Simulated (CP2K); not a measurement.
# CH2GaNO (SMILES N#[C][GaH][OH]): a chain of runs

We compute a geometry optimisation (PM6), then a geometry optimisation, then a band of images between two shapes (PM6) of CH2GaNO. 

The results are computed with CP2K 2026.2.

1 further run of the same task is left out (set aside as unsound or not needed).

## 1. Starting point

CH2GaNO: 6 atoms, total charge 0, spin state singlet. SMILES: `N#[C][GaH][OH]`. The shape comes from GFN2-xTB, which is rough for such elements, and wasn't checked as a minimum. This is one conformer, not always the lowest. The run starts from this shape.

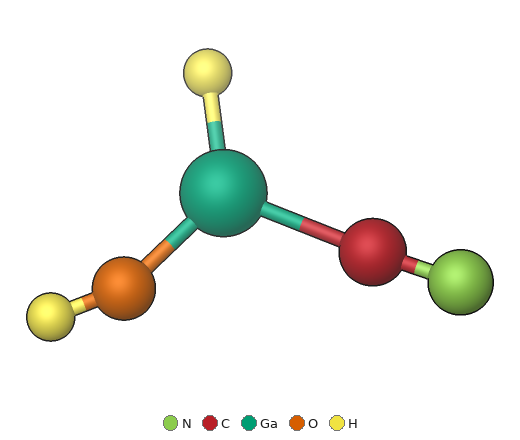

Viewed from a chosen angle; nitrogen green, carbon red, gallium teal, oxygen orange, hydrogen yellow.

## 2. A geometry optimisation at PM6 (run 1)

molecule.inp

```
&GLOBAL
    PROJECT_NAME molecule
    RUN_TYPE GEO_OPT
    PRINT_LEVEL LOW
&END
&MOTION
    &GEO_OPT
        OPTIMIZER BFGS
        MAX_ITER 100
        MAX_FORCE 4.5E-04
        RMS_FORCE 3.0E-04
    &END
    &PRINT
        &TRAJECTORY
            &EACH
                GEO_OPT 1
            &END
        &END
        &FORCES ON
            &EACH
                GEO_OPT 1
            &END
        &END
        &RESTART OFF
        &END
        &RESTART_HISTORY OFF
        &END
    &END
&END
&FORCE_EVAL
    METHOD QS
    &DFT
        &QS
            METHOD PM6
            EPS_DEFAULT 1.0E-10
            &SE
                &COULOMB
                    CUTOFF [angstrom] 50
                    RC_RANGE [angstrom] 0
                &END
                &EXCHANGE
                    CUTOFF [angstrom] 50
                    RC_RANGE [angstrom] 0
                &END
            &END
        &END
        &POISSON
            PERIODIC NONE
            POISSON_SOLVER ANALYTIC
        &END
        &SCF
            SCF_GUESS ATOMIC
            EPS_SCF 1.0E-06
            MAX_SCF 100
            &DIAGONALIZATION
                ALGORITHM STANDARD
            &END
            &MIXING
                METHOD DIRECT_P_MIXING
                ALPHA 0.4
            &END
        &END
        &PRINT
            &MOMENTS
                PERIODIC F
                REFERENCE COM
                MAX_MOMENT 1
            &END
            &MULLIKEN OFF
            &END
            &HIRSHFELD OFF
            &END
        &END
    &END
    &SUBSYS
        &CELL
            ABC 13.8 12.9 13
            PERIODIC NONE
        &END
        &COORD
            UNIT bohr
            N      2.8700971    -3.5246038     2.6051953
            C      1.8887057    -2.0354240     1.3751159
            Ga     0.3370516     0.5578849    -0.8458981
            O     -2.6653642     1.2306652     0.0093163
            H      1.8331666     1.7244696    -3.0537974
            H     -4.2636379     2.0470080    -0.0899321
        &END
        &TOPOLOGY
            &CENTER_COORDINATES
            &END
        &END
    &END
&END
```

Started as:

```
$ OMP_NUM_THREADS=1 cp2k.psmp -i molecule.inp -o molecule.out
```

The log of the run, cut to the lines that bear on the results:

```text
CP2K| version string:                                       CP2K version 2026.2
[...]
 GLOBAL| Method name                                                        CP2K
[...]
 GLOBAL| Run type                                                        GEO_OPT
[...]
                             - Atoms:                                          6
[...]
                             - Spherical basis functions:                     18
[...]
 Number of electrons:                                                         20
[...]
     1 P_Mix/Diag. 0.40E+00    0.0     0.71039277       -20.1474469445 -2.01E+01
[...]
  *** SCF run converged in    15 steps ***
[...]
 ENERGY| Total FORCE_EVAL ( QS ) energy [hartree]            -24.969624247977215
[...]
 OPT| Step number                                                              0
[...]
 OPT| Total energy [hartree]                                      -24.9696242480
[...]
 OPT| Step number                                                             14
[...]
 OPT| Total energy [hartree]                                      -24.9863030613
[...]
 OPT| Step number                                                             15
[...]
     8 DIIS/Diag.  0.11E-06    0.0     0.00000023       -24.9863032043 -1.32E-11
  *** SCF run converged in     8 steps ***
  Core-core repulsion energy [eV]:                            879.66660873311082
  Core Hamiltonian energy [eV]:                             -1111.23833169724753
  Two-electron integral energy [eV]:                         -896.68032936698603
  Electronic energy [eV]:                                   -1559.57849638074072
  Total energy [eV]:                                         -679.91188764762990
  Atomic reference energy [eV]:                               679.20885850962236
  Heat of formation [kcal/mol]:                               -16.21223834873319
[...]
 ENERGY| Total FORCE_EVAL ( QS ) energy [hartree]            -24.986303204267660
[...]
```

It took 0.7 s on 1 thread of Arm Neoverse N1, shared host; peak memory 0.14 GiB.

Steps, from the record of the run:

```csv
step,energy from the first frame kept (eV),largest force (eV/Å)
1,0.0000,1.8825
2,-0.0642,0.9315
3,-0.1431,0.8732
4,-0.1391,1.0282
5,-0.1767,0.3407
6,-0.1821,0.1880
7,-0.1849,0.1184
8,-0.1854,0.1145
9,-0.1863,0.1103
10,-0.1865,0.0810
11,-0.1869,0.0258
12,-0.1871,0.0424
13,-0.1872,0.0350
14,-0.1872,0.0133
15,-0.1872,0.0022
16,-0.1872,0.0022
```

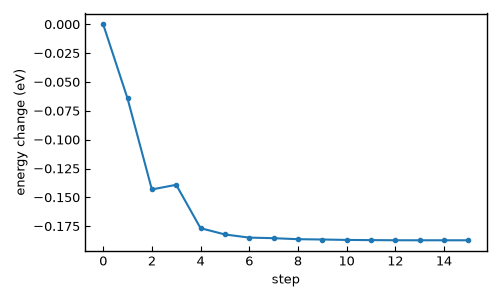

Energy along the run.

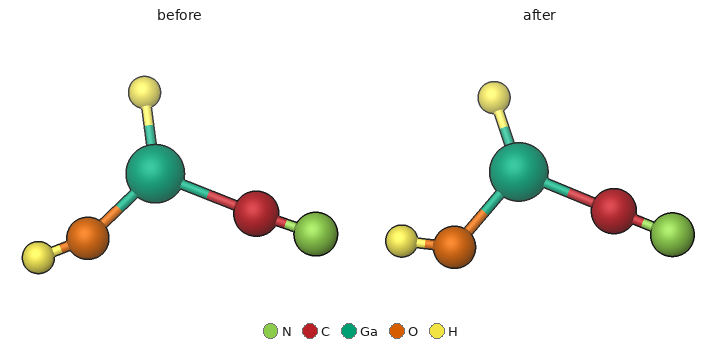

Before and after, at one scale.

After the run. Bond lengths: N1–C2 1.153 Å, C2–Ga3 1.879 Å, Ga3–O4 1.801 Å, Ga3–H5 1.473 Å, O4–H6 0.959 Å. Angles: N1–C2–Ga3 179.5°, C2–Ga3–O4 105.4°, C2–Ga3–H5 132.2°, O4–Ga3–H5 122.5°, Ga3–O4–H6 121.4°.

(Part 1 of 3 ends here.)
